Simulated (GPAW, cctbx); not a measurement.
# CaSe: does the functional change the density? PBE, LDA, RPBE and r²SCAN

CaSe (space group Fm3̄m, No. 225), with a = 5.969 Å. The same cell was run with PBE, LDA, RPBE and r²SCAN in GPAW, and the bars show how far three structure factors of the conventional cell lie from those by PBE. The cell and the atoms were relaxed with PBE first. Core electrons are frozen as in free atoms, for r²SCAN as in those by PBE.

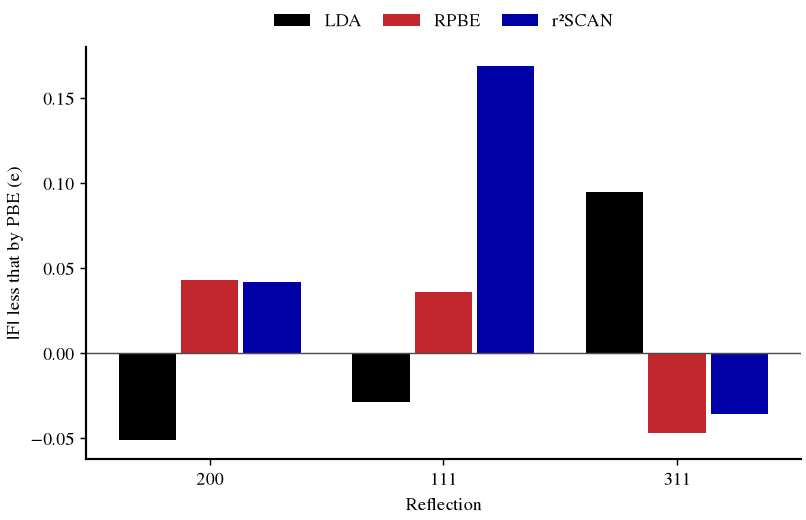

| functional | F(200) (e) | F(111) (e) | F(311) (e) |
| --- | --- | --- | --- |
| PBE | 175.388 | 54.609 | 46.508 |
| LDA | 175.337 | 54.580 | 46.603 |
| RPBE | 175.431 | 54.645 | 46.461 |
| r²SCAN | 175.430 | 54.778 | 46.472 |

The largest difference is 0.169 e, by r²SCAN on 111. For comparison, bonding itself changes |F| of 111 by 0.535 e with PBE, so the functional matters on that scale.

Values given without a source come from calculations.

What the underlying runs cost (CaSe), on shared hosts:

| program | run | level | atoms | k-mesh | cutoff | hardware | runs | wall time |
| --- | --- | --- | --- | --- | --- | --- | --- | --- |
| GPAW | SCF and density | PBE | 2 | 6×6×6 | 450 eV | 4 MPI ranks of Intel Xeon Platinum 8488C (Sapphire Rapids) | 1 | 4.7 s |
| cctbx | structure factors | – | – | – | – | 1 thread of Intel Xeon Platinum 8488C (Sapphire Rapids) | 1 | 0.25 s |
| GPAW | SCF and density | LDA | 2 | 6×6×6 | 450 eV | 4 MPI ranks of Arm Neoverse V1 | 1 | 4.4 s |
| cctbx | structure factors | – | – | – | – | 1 thread of Arm Neoverse V1 | 2 | 0.28 to 0.29 s each |
| GPAW | SCF and density | RPBE | 2 | 6×6×6 | 450 eV | 4 MPI ranks of Arm Neoverse V1 | 1 | 4.9 s |
| GPAW | SCF and density | r2SCAN | 2 | 6×6×6 | 450 eV | 4 MPI ranks of Arm Neoverse V1 | 1 | 10 s |

Each time is that of one step. Some steps read the files of earlier runs, which need not all be listed here.
